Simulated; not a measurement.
# PdS₂: electron bands

A single layer of PdS₂ with a hexagonal cell, 2.5 Å from its lowest to its highest nuclei, a = 3.474 Å in the plane. These bands were computed with PBEsol (a plane-wave cutoff of 420 eV and 6 × 6 × 1 k-points). Dots are the computed points. Zero is the top of the valence band.

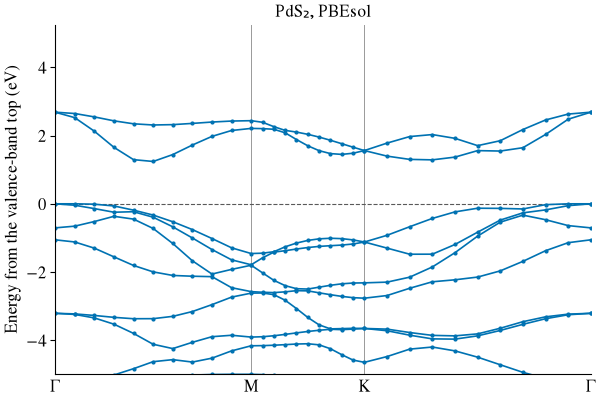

**Where on the path is the highest filled state?** At Γ.

**Where does the lowest empty state lie?** Between Γ and M (about 50 % of the way from Γ).

**Is the gap on this path direct, and how large is it?** Indirect, 1.24 eV; the smallest vertical gap is 1.48 eV.

Gaps from PBEsol tend to fall short of measured ones, often by a third or more. Spin–orbit coupling isn't included.

Run time: 2.9 s on 4 threads of Arm Neoverse V1, shared host (SCF and bands, PBEsol, PdS2, 3 atoms, k-mesh 6×6×1, cutoff 420 eV).
